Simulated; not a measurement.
**Geometry relaxation, with input and output: SnS₅ (part 1 of 2)**

System: SnS₅ (P6/mmm, 6 atoms in the cell).
Method: DFT PBE, scalar-relativistic, plane waves, PAW, no spin polarisation.

The structure was made by a generator, so it may or may not be a known phase.

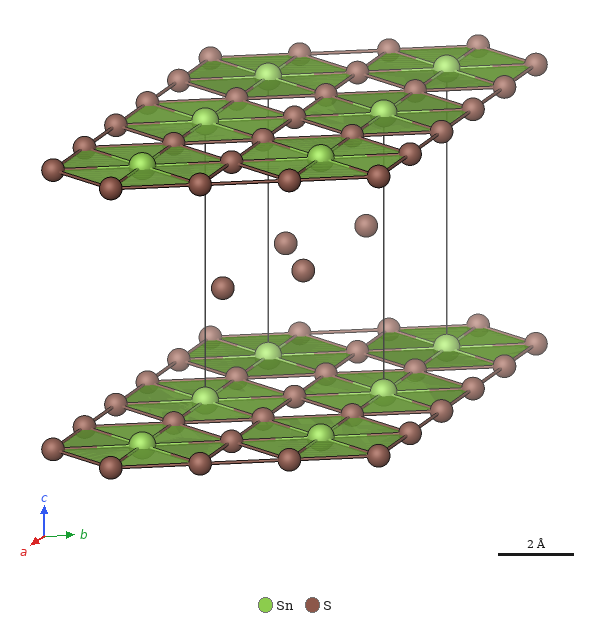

The starting structure (polyhedral view of the cell of the calculation, repeated 2 × 1 × 1, seen slightly off an axis; polyhedra are completed across the faces of the cell).

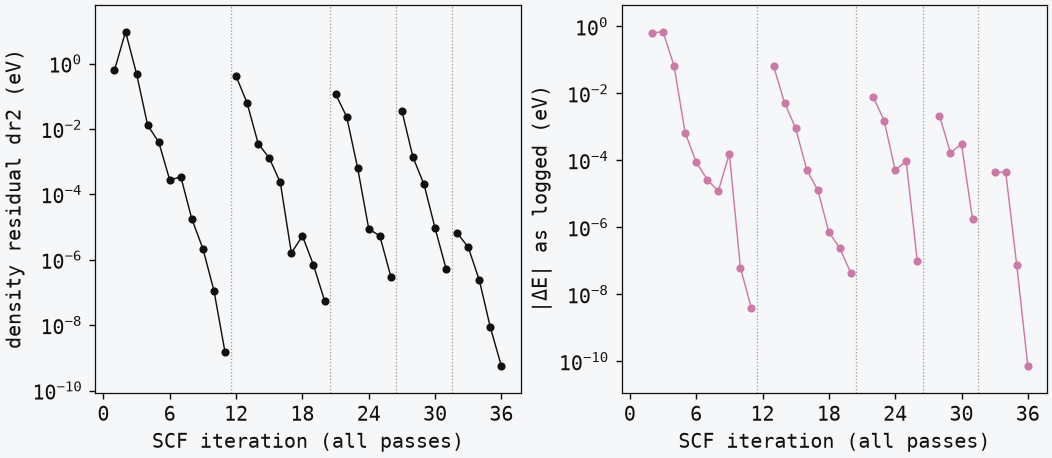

Convergence of the self-consistent field: density residual dr2 and size of the energy change against the SCF iteration. The dotted lines part the SCF passes of the relaxation: geometry steps, rejected trials and re-solves on a re-selected basis. The 5 passes take 5 to 11 iterations each, 36 in all.

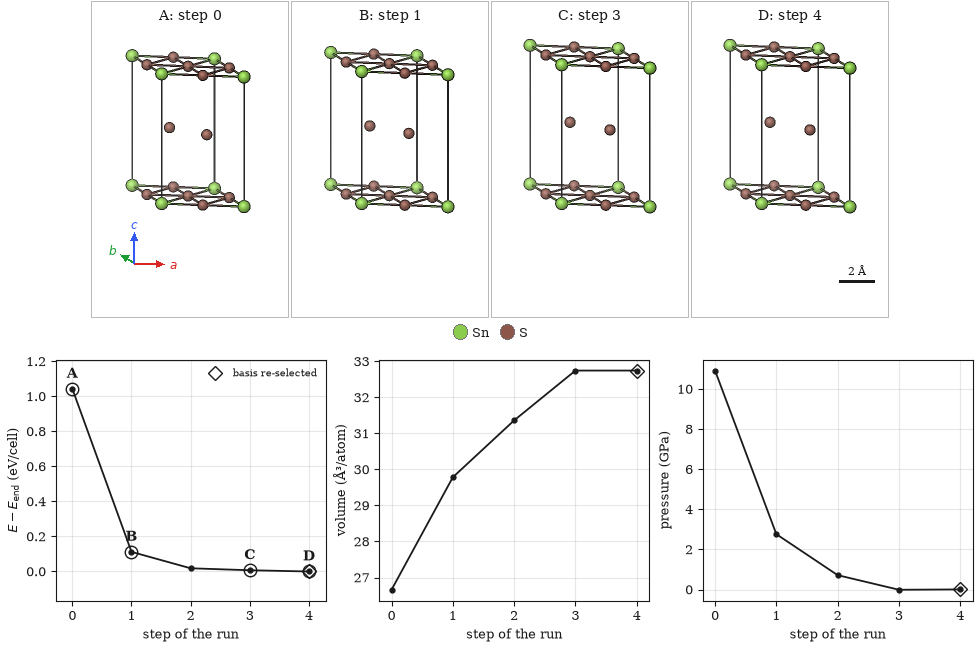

Frames of the relaxation (ball-and-stick view of the cell of the calculation, seen slightly off an axis) above the curves, on which the letters mark them (the first geometry is step 0 here and step 1 in the log).

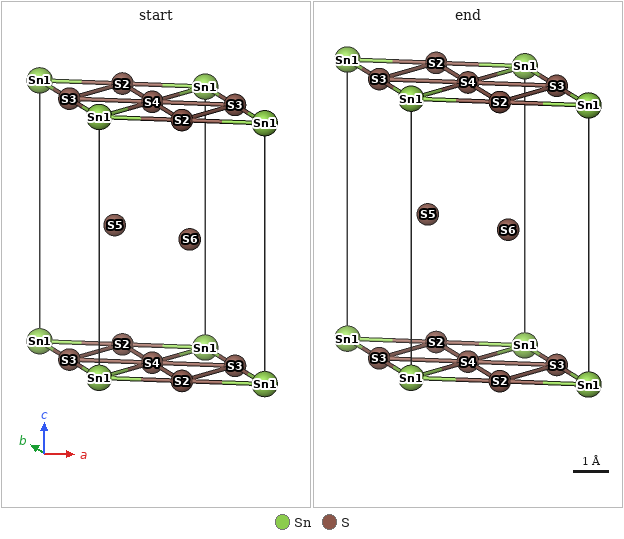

Before (left) and after (right) the relaxation, at one scale (ball-and-stick view of the cell of the calculation, seen slightly off an axis). The energy falls by 1.036 eV per cell of the calculation in 3 geometry steps. All forces vanish by symmetry, so only the cell relaxes. The pressure goes from 10.92 to 0.01 GPa. No atom moves by more than 0.005 Å relative to the cell. The drawn cell changes as follows: a = b 4.870 → 5.218 Å (+7.1 %), c 7.787 → 8.332 Å (+7.0 %); the volume changes by +22.8 %. Among the contacts that change: Sn1–S2 2.435 → 2.609 Å, S2–S3 2.435 → 2.609 Å. The space group stays P6/mmm (No. 191). A last SCF at the same geometry on a re-selected plane-wave basis shifts the energy by −7.1 meV per cell of the calculation. (Atoms are counted from 1 in the order of the input.)

The input that produced these results follows, with the program's output.

The input:
```yaml
crystal:
  lattice:
    - [4.87018514, 0.0, 0.0]
    - [-2.43509257, 4.21770405, 0.0]
    - [0.0, 0.0, 7.78739365]
  atoms:
    - { symbol: Sn, position: [0.0, 0.0, 0.0] }
    - { symbol: S, position: [0.5, 0.0, 0.0] }
    - { symbol: S, position: [0.0, 0.5, 0.0] }
    - { symbol: S, position: [0.5, 0.5, 0.0] }
    - { symbol: S, position: [0.33333333, 0.66666667, 0.5] }
    - { symbol: S, position: [0.66666667, 0.33333333, 0.5] }
basis:
  ecutwfc: 420
kpoints:
  mp_grid: { grid: [6, 6, 2] }
hamiltonian:
  xc: pbe
scf:
  occupations: { method: gaussian, width: 0.1 }
  lower_state_search: "off"
output:
  forces: true
  stress: true
  eigenvalues: true
relax:
  adjacent_minimum: "off"
  f_tol: 0.04
  max_steps: 70
  cell: { stress_tol: 0.4 }
```

Launch command:
```bash
dft run input.yaml --threads 1 --pin off --max-ram 2560MiB --backend cpu --events-out ev --progress --plain --runs-dir out
```

Output:
```
Engine: dft, x86_64-unknown-linux-gnu
Pseudopotentials: kind: paw
Pseudopotential: Sn, paw, valence charge 14, recommended cutoff 420 eV (normal), Sn.paw
Pseudopotential: S, paw, valence charge 6, recommended cutoff 420 eV (normal), S.paw
Functional definition: PBE
  parameter kappa = 0.804
  parameter beta = 0.06672455060314922
  exchange = pbe_x(kappa = kappa, mu = beta*pi^2/3)
  correlation = pbe_c(beta = beta)
Crystal: 6 atoms, lattice volume = 159.961 Å³
Basis set: ecut = 420 eV, 3117 PW (Γ), exchange–correlation on 72×72×108 points (8 copies of the dense FFT grid, shifted against one another)
Bands: 28, of which v1, the nominal top of the filled ones, is band 22 counted from 1 (21 counted from 0)
Symmetry: 24 space group operations
Space group: P6/mmm (ITA 191), of the structure as read, at distance tolerance 5.4e-5 Å
k-points: 14 of 72
Non-local potential: Sn, projectors of the file, l = 0: 2, l = 1: 2, l = 2: 2, l = 3: 2
Non-local potential: S, projectors of the file, l = 0: 2, l = 1: 2, l = 2: 2
PAW form: soft (Blöchl's): semilocal exchange-correlation on the pseudo side does not see the compensation charge
PAW one-centre angular grid: Sn, 590 points (default); XC on 64 Gauss nodes
PAW one-centre angular grid: S, 110 points (default); XC on 64 Gauss nodes
Initial density: superposition of atomic densities (neutral atoms: chi_scale 0, normalization atom), corrected by the library's trained network
Initial wavefunctions: pseudopotential atomic-orbital guess
Functional: x = pbe(κ = 0.804, μ = 0.2195149727645171), c = pbe(β = 0.06672455060314922)
SCF iter   1: F=—  HF=-10527.290459 eV  |F-HF|=—  |Δ(HF+E_count)|=         —  Δρ=8.44e-3  dr2=6.22e-1  ethr=1.77e-3  ⟨swp⟩=7.6  Hψ=2071  notcnv=0
preconditioner: auto → LDOS  [insulator: Δε(μ)=0.129 eV  Ē_g=8.206 eV  σ=0.100 eV  W_gap=0.51  n_scr=34 (ndim 8)  ℏωp=17.1 eV  f_vac=0.101  D(μ)=5.22/eV (n_scr^D=36)  ε∞_Penn≈5.4  β→1.0]
SCF iter   2: F=—  HF=-10527.930511 eV  |F-HF|=—  |Δ(HF+E_count)|=   6.40e-1  Δρ=2.96e-2  dr2=9.41e0  ethr=1.41e-3  ⟨swp⟩=3.0  Hψ=734  notcnv=0  defer=8  recentre
SCF iter   3: F=—  HF=-10527.235154 eV  |F-HF|=—  |Δ(HF+E_count)|=   6.95e-1  Δρ=6.55e-3  dr2=4.79e-1  ethr=1.41e-3  ⟨swp⟩=2.3  Hψ=679  notcnv=0  defer=7
SCF iter   4: F=—  HF=-10527.169505 eV  |F-HF|=—  |Δ(HF+E_count)|=   6.56e-2  Δρ=1.29e-3  dr2=1.30e-2  ethr=1.09e-3  ⟨swp⟩=1.4  Hψ=510  notcnv=0  defer=8
SCF iter   5: F=—  HF=-10527.168836 eV  |F-HF|=—  |Δ(HF+E_count)|=   6.69e-4  Δρ=6.61e-4  dr2=3.96e-3  ethr=2.96e-5  ⟨swp⟩=1.1  Hψ=382  notcnv=0  defer=8
SCF iter   6: F=—  HF=-10527.168747 eV  |F-HF|=—  |Δ(HF+E_count)|=   8.92e-5  Δρ=2.21e-4  dr2=2.73e-4  ethr=9.01e-6  ⟨swp⟩=1.0  Hψ=381  notcnv=0  defer=8
SCF iter   7: F=—  HF=-10527.168774 eV  |F-HF|=—  |Δ(HF+E_count)|=   2.64e-5  Δρ=1.79e-4  dr2=3.42e-4  ethr=6.21e-7  ⟨swp⟩=1.0  Hψ=381  notcnv=0  defer=8
SCF iter   8: F=—  HF=-10527.168762 eV  |F-HF|=—  |Δ(HF+E_count)|=   1.21e-5  Δρ=4.55e-5  dr2=1.74e-5  ethr=6.21e-7  ⟨swp⟩=1.0  Hψ=381  notcnv=0  defer=8
SCF iter   9: F=—  HF=-10527.168919 eV  |F-HF|=—  |Δ(HF+E_count)|=   1.58e-4  Δρ=1.37e-5  dr2=2.17e-6  ethr=3.96e-8  ⟨swp⟩=1.0  Hψ=381  notcnv=0  defer=8
SCF iter  10: F=—  HF=-10527.168919 eV  |F-HF|=—  |Δ(HF+E_count)|=   6.22e-8  Δρ=4.26e-6  dr2=1.12e-7  ethr=4.94e-9  ⟨swp⟩=1.0  Hψ=381  notcnv=0  defer=8
SCF iter  11: F=-10527.168919 eV  HF=-10527.168919 eV  |F-HF|=6.00e-11  |Δ(HF+E_count)|=   3.82e-9  Δρ=8.20e-7  dr2=1.48e-9  ethr=2.27e-10  ⟨swp⟩=8.1  Hψ=1382  notcnv=0
SCF 1 converged in 11 iterations: F = -10527.168919 eV  dr2 = 1.48e-9
  greatest PAW one-centre occupation: 0.993 electrons in one spin orbital (limit 2), on the Sn atom at site 0 (counted from 0), in its partial waves of l = 2
relax step   1: F+E_penalty+E_count = -10527.16891896 eV  Δ(F+E_penalty+E_count) = +0.000e0 eV  max|allowed force component| = 2.591e-16 eV/Å  Δτ_max = 0.0000 Å  P = +10.918 GPa  Ω = 159.961 Å³  (11 SCF iters, dr2 threshold 1.00e-7 eV, accepted)
Crystal: 6 atoms, lattice volume = 178.701 Å³
Basis set: ecut = 420 eV, 3537 PW (Γ), exchange–correlation on 72×72×108 points (8 copies of the dense FFT grid, shifted against one another)
Initial density: handed on by an earlier stage of this run
Initial wavefunctions: those handed on with the density
iter 1 solved again at ethr=9.32e-4 eV; its pass at ethr=3.10e-3 eV (dr2=4.10e-1 eV) is discarded
SCF iter   1: F=—  HF=-10528.170643 eV  |F-HF|=—  |Δ(HF+E_count)|=         —  Δρ=7.44e-3  dr2=4.10e-1  ethr=9.32e-4  ⟨swp⟩=1.0  Hψ=2475  notcnv=0
preconditioner: auto → LDOS  [metal: Δε(μ)=0.024 eV  Ē_g=7.534 eV  σ=0.100 eV  W_gap=0.13  n_scr=34 (ndim 8)  ℏωp=16.2 eV  f_vac=0.129  D(μ)=5.16/eV (n_scr^D=34)  β→1.0]
SCF iter   2: F=—  HF=-10528.105966 eV  |F-HF|=—  |Δ(HF+E_count)|=   6.47e-2  Δρ=3.59e-3  dr2=6.11e-2  ethr=9.32e-4  ⟨swp⟩=2.1  Hψ=469  notcnv=0
SCF iter   3: F=—  HF=-10528.100765 eV  |F-HF|=—  |Δ(HF+E_count)|=   5.20e-3  Δρ=1.63e-3  dr2=3.53e-3  ethr=1.39e-4  ⟨swp⟩=1.0  Hψ=504  notcnv=0
SCF iter   4: F=—  HF=-10528.099862 eV  |F-HF|=—  |Δ(HF+E_count)|=   9.02e-4  Δρ=4.15e-4  dr2=1.29e-3  ethr=8.03e-6  ⟨swp⟩=2.0  Hψ=569  notcnv=0
SCF iter   5: F=—  HF=-10528.099810 eV  |F-HF|=—  |Δ(HF+E_count)|=   5.22e-5  Δρ=1.38e-4  dr2=2.30e-4  ethr=2.93e-6  ⟨swp⟩=1.0  Hψ=380  notcnv=0
SCF iter   6: F=—  HF=-10528.099797 eV  |F-HF|=—  |Δ(HF+E_count)|=   1.29e-5  Δρ=2.18e-5  dr2=1.60e-6  ethr=5.22e-7  ⟨swp⟩=1.0  Hψ=380  notcnv=0
SCF iter   7: F=—  HF=-10528.099798 eV  |F-HF|=—  |Δ(HF+E_count)|=   7.28e-7  Δρ=2.34e-5  dr2=5.33e-6  ethr=1.36e-9  ⟨swp⟩=8.4  Hψ=1769  notcnv=0
SCF iter   8: F=—  HF=-10528.099798 eV  |F-HF|=—  |Δ(HF+E_count)|=   2.34e-7  Δρ=8.29e-6  dr2=6.88e-7  ethr=3.64e-9  ⟨swp⟩=1.0  Hψ=380  notcnv=0
SCF iter   9: F=-10528.099798 eV  HF=-10528.099798 eV  |F-HF|=5.28e-8  |Δ(HF+E_count)|=   4.24e-8  Δρ=2.33e-6  dr2=5.63e-8  ethr=1.36e-9  ⟨swp⟩=4.0  Hψ=1140  notcnv=0
SCF 2 converged in 9 iterations: F = -10528.099798 eV  dr2 = 5.63e-8
  greatest PAW one-centre occupation: 0.992 electrons in one spin orbital (limit 2), on the Sn atom at site 0 (counted from 0), in its partial waves of l = 2
relax step   2: F+E_penalty+E_count = -10528.09979754 eV  Δ(F+E_penalty+E_count) = -9.309e-1 eV  max|allowed force component| = 7.401e-17 eV/Å  Δτ_max = 0.0000 Å  P = +2.762 GPa  Ω = 178.701 Å³  energy of the carried Pulay correction = -3.626e-3 eV  (9 SCF iters, dr2 threshold 6.00e-7 eV, accepted)
Crystal: 6 atoms, lattice volume = 188.170 Å³
Basis set: ecut = 420 eV, 3645 PW (Γ), exchange–correlation on 72×72×108 points (8 copies of the dense FFT grid, shifted against one another)
iter 1 solved again at ethr=2.65e-4 eV; its pass at ethr=3.10e-3 eV (dr2=1.16e-1 eV) is discarded
SCF iter   1: F=—  HF=-10528.203229 eV  |F-HF|=—  |Δ(HF+E_count)|=         —  Δρ=3.19e-3  dr2=1.16e-1  ethr=2.65e-4  ⟨swp⟩=1.0  Hψ=2158  notcnv=0
preconditioner: auto → LDOS  [metal: Δε(μ)=0.072 eV  Ē_g=7.329 eV  σ=0.100 eV  W_gap=0.37  n_scr=34 (ndim 8)  ℏωp=15.8 eV  f_vac=0.139  D(μ)=5.09/eV (n_scr^D=34)  β→1.0]
SCF iter   2: F=—  HF=-10528.195198 eV  |F-HF|=—  |Δ(HF+E_count)|=   8.03e-3  Δρ=1.75e-3  dr2=2.37e-2  ethr=2.63e-4  ⟨swp⟩=1.0  Hψ=392  notcnv=0
SCF iter   3: F=—  HF=-10528.193660 eV  |F-HF|=—  |Δ(HF+E_count)|=   1.54e-3  Δρ=2.72e-4  dr2=6.23e-4  ethr=5.40e-5  ⟨swp⟩=1.0  Hψ=464  notcnv=0
SCF iter   4: F=—  HF=-10528.193608 eV  |F-HF|=—  |Δ(HF+E_count)|=   5.14e-5  Δρ=5.99e-5  dr2=8.75e-6  ethr=1.42e-6  ⟨swp⟩=2.4  Hψ=677  notcnv=0
SCF iter   5: F=—  HF=-10528.193516 eV  |F-HF|=—  |Δ(HF+E_count)|=   9.28e-5  Δρ=3.20e-5  dr2=5.36e-6  ethr=1.36e-9  ⟨swp⟩=8.4  Hψ=2055  notcnv=0
SCF iter   6: F=-10528.193515 eV  HF=-10528.193515 eV  |F-HF|=1.72e-7  |Δ(HF+E_count)|=   9.88e-8  Δρ=7.51e-6  dr2=3.02e-7  ethr=1.36e-9  ⟨swp⟩=4.2  Hψ=1569  notcnv=0
SCF 3 converged in 6 iterations: F = -10528.193515 eV  dr2 = 3.02e-7
```

The PBE cell relaxation behind this (6 atoms in its input) took 13 s of wall time on one thread of Intel Xeon 6975P-C (Granite Rapids), with a peak memory of 0.49 GiB. The host was shared, and the program was a development build.
